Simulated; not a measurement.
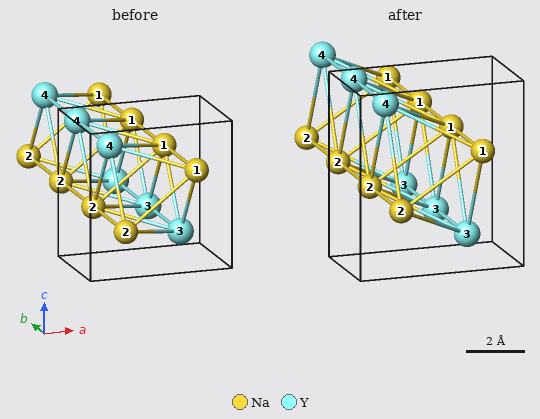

The structure of a crystal of NaY (built on the AuCd (B19)_51 type) (coarse preliminary run) before (left) and after (right) a relaxation, at one scale.

Style: ball-and-stick. Shown: the cell of the calculation, repeated 1 × 3 × 1 with one cell outlined, slightly off an axis.

Case: AuCd (B19) type (Pmma, No. 51).

Level of theory: DFT PBE, scalar-relativistic, plane waves, PAW.

Input file:
```yaml
crystal:
  lattice:
    - [5.2032475397, 0.0, 0.0]
    - [0.0, 3.4433255777, 0.0]
    - [0.0, 0.0, 5.3125594628]
  atoms:
    - { symbol: Na, position: [0.75, 0.0, 0.687] }
    - { symbol: Na, position: [0.25, 0.0, 0.313] }
    - { symbol: "Y", position: [0.75, 0.5, 0.188] }
    - { symbol: "Y", position: [0.25, 0.5, 0.812] }
basis:
  ecutwfc: 420
kpoints:
  mp_grid: { grid: [4, 6, 4] }
hamiltonian:
  xc: pbe
scf:
  occupations: { method: gaussian, width: 0.1 }
  lower_state_search: "off"
output:
  forces: true
  stress: true
  eigenvalues: true
relax:
  adjacent_minimum: "off"
  f_tol: 0.04
  max_steps: 70
  cell: { stress_tol: 0.4 }
```

Run as
```bash
dft run input.yaml --threads 1 --pin off --max-ram 2560MiB --backend cpu --events-out ev --progress --plain --runs-dir out
```

**Summarise the run.**

The largest moves relative to the cell, 0.39 Å, are those of Y3 and Y4. Y4 goes along +c. Largest moves by element: Y 0.39 Å, Na 0.30 Å. Cell: a 5.203 → 5.998 Å (+15.3 %), b 3.443 → 3.348 Å (−2.8 %), c 5.313 → 6.684 Å (+25.8 %). Volume +41.0 %. Among the contacts that change: Na1–Y3 3.161 → 3.811 Å, Na1–Y4 3.190 → 3.760 Å, Na1–Y3 (another image) 3.170 → 3.664 Å, Na1–Na2 3.274 → 3.547 Å. The space group stays Pmma (No. 51). After 9 accepted moves (12 points after the start) the energy has fallen by 322 meV per atom. The largest force component goes from 0.11 to 0.005 eV/Å. Pressure: 12.33 GPa at the start and 0.01 GPa at the end. The line search rejected the trial step at point 10 of the run, counted from 0. The SCF was repeated twice at an unchanged geometry on a basis and grid sized afresh for the cell, which shifted the energy by 10.5 meV per atom at most.

Run time: the PBE cell relaxation behind this (4 atoms in its input) took 1.8 min (wall time) on one thread of Intel Xeon Platinum 8259CL (Skylake/Cascade Lake), with a peak memory of 0.48 GiB. The host was shared, so the time is rough. The program was a development build.
